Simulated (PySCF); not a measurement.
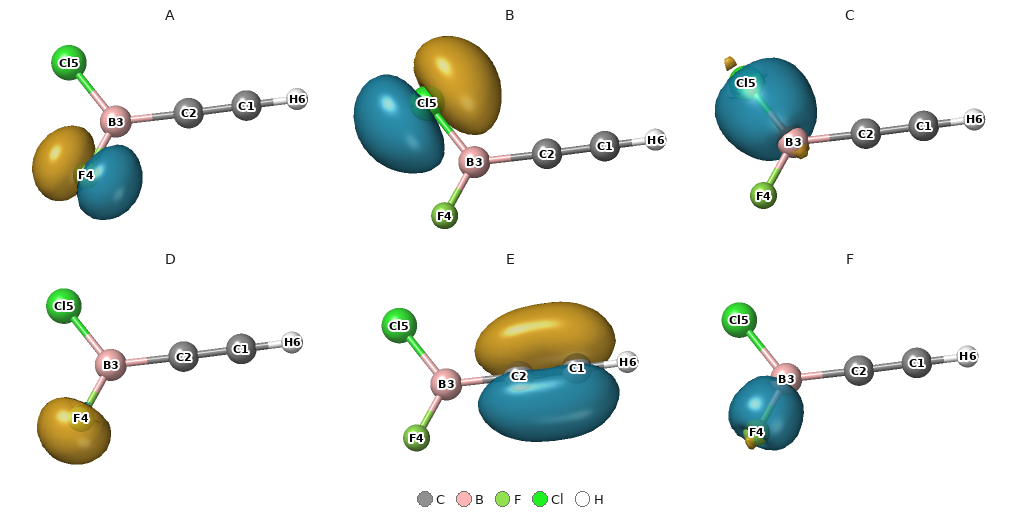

Figure. C2HBClF, SMILES `C#CB(F)Cl`. Pipek–Mezey orbitals, occupied; each surface holds about 85 % of the orbital's density. Energies are diagonal elements of the Fock matrix.

Computed with PySCF, B3LYP/6-311G**, geometry: GFN2-xTB. This is a single-reference result, which may miss multireference character in this system. No frequency check shows the geometry to be a minimum. GFN2-xTB bond lengths at metals and heavier atoms can be off by up to 0.1 Å and shapes distorted, which carries into these values.

Input script:

```python
import numpy as np
from pyscf import gto, scf, dft, lo
from pyscf.data.elements import chemcore

def solve(mol, dm0=None, hcore=None):
    mf = (dft.UKS if mol.spin else dft.RKS)(mol, xc='b3lyp')
    mf.grids.level = 3
    mf = mf.density_fit(auxbasis='def2-universal-jkfit')
    mf.conv_tol, mf.max_cycle = 1e-8, 80
    if hcore is not None:
        mf.get_hcore = lambda *args: hcore
    mf.kernel(dm0)
    if not mf.converged:
        mf = mf.newton().run(mf.mo_coeff, mf.mo_occ, max_cycle=30)
    assert mf.converged, 'SCF not converged'
    return mf

mol = gto.M(atom='''
C     -2.50767    -0.51833     0.00000
C     -1.37446    -0.11194     0.00000
B      0.05957     0.37314     0.00000
F      0.33388     1.66737     0.00000
Cl     1.38172    -0.71888     0.00000
H     -3.49926    -0.86943     0.00000
''', basis='6-311g**', charge=0, spin=0, verbose=4)
mf = solve(mol)
occ_all = mf.mo_coeff[:, mf.mo_occ > 0]
occ = occ_all[:, chemcore(mol):]
pm = lo.PM(mol, occ, pop_method='meta_lowdin')
loc = pm.kernel()
for _ in range(5):
    new, stable = pm.stability_jacobi(return_status=True)
    if stable:
        break
    loc = pm.kernel(new)
fock, s = mf.get_fock(), mf.get_ovlp()
ortho = lo.orth_ao(mol, 'meta_lowdin')
labels = mol.ao_labels(fmt=None)
vir = loc[:, :0]
both = np.hstack([loc, vir])
p = (ortho.T @ s @ both) ** 2
pop = np.array([p[[l[0] == a for l in labels]].sum(0) for a in range(mol.natm)])
spd = np.array([[p[[l[0] == a and l[2][-1] == k for l in labels]].sum(0) for k in 'spd'] for a in range(mol.natm)])
eps = np.einsum('pi,pq,qi->i', both, fock, both)
for i in np.argsort(eps):
    top = np.argsort(-pop[:, i])[:3]
    print('%3d %s %9.4f Eh ' % (i + 1, 'occ' if i < loc.shape[1] else 'vir', eps[i]), '  '.join('%s%d %.3f' % (mol.atom_symbol(a), a + 1, pop[a, i]) for a in top))
np.savez('result.npz', c=both, nocc=loc.shape[1], pop=pop, spd=spd, eps=eps, e=mf.e_tot)
```

Command:

```sh
OMP_NUM_THREADS=1 python input.py
```

The run took 11 s on 1 thread of Intel(R) Xeon(R) Processor @ 2.70GHz, on a shared host, peak memory 0.44 GiB.

Q: What does each orbital represent in a Lewis picture?

A: By panel:
- A: lone pair on F4 (p-type) (F4 96 %; −12.4 eV)
- B: lone pair on Cl5 (p-type) (Cl5 96 %; −9.6 eV)
- C: σ bond Cl5–B3 (Cl5 64 %, B3 36 %; −18.3 eV)
- D: lone pair on F4 (sp0.9-type) (F4 100 %; −21.4 eV)
- E: π bond C1–C2 (C1 50 %, C2 48 %; −8.7 eV)
- F: σ bond F4–B3 (F4 75 %, B3 24 %; −27.4 eV)

Q: How do all the valence pairs divide up?

A: 13 pairs: 6 lone pairs, 5 σ bonds and 2 two-centre π bonds.
